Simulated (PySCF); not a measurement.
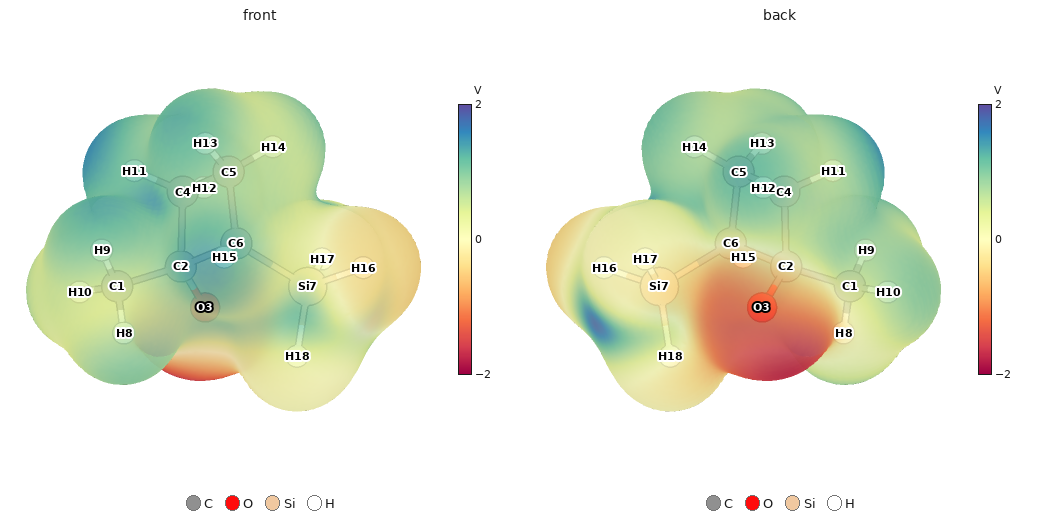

Figure 1: C5H11OSi (doublet). The electrostatic potential painted on the density surface at 0.004 e/bohr³, seen from the front and from behind; the colour scale runs from red (negative) to blue (positive).

Geometry: GFN2-xTB.

Computed with PySCF 2.14.0, density-fitted response routines, UKS B3LYP, pcH-1 on C H O Si, non-relativistic, mean-field spin-orbit, GIAO.

```xyz
18

C    -1.6246   -1.3065   -0.3499
C    -0.4471   -0.3677   -0.5755
O     0.3003   -0.6200   -1.6047
C    -0.8088    1.1628   -0.3254
C    -0.0694    1.2459    1.0031
C     0.4696   -0.1404    0.7156
Si    2.1591   -0.2116   -0.1755
H    -1.2583   -2.3284   -0.2718
H    -2.1677   -1.0468    0.5557
H    -2.3000   -1.2559   -1.2024
H    -1.8855    1.2997   -0.2759
H    -0.3699    1.7651   -1.1148
H    -0.7273    1.3026    1.8697
H     0.6770    2.0341    1.0702
H     0.2567   -0.8853    1.4797
H     3.1076    0.0081    0.9424
H     2.3481    0.9154   -1.0743
H     2.3313   -1.5650   -0.6778
```

Question: Describe the electrostatic potential map.

Answer: The most negative region (about −1.7 V) lies over O3, the most positive (about +1.5 V) over Si7 and H11. O3 is a likely acceptor of a hydrogen bond.

The PySCF run behind this (18 atoms in its input) took 98 s on one thread of Arm Neoverse V2, with a peak memory of 0.96 GiB. The host was shared with other jobs.
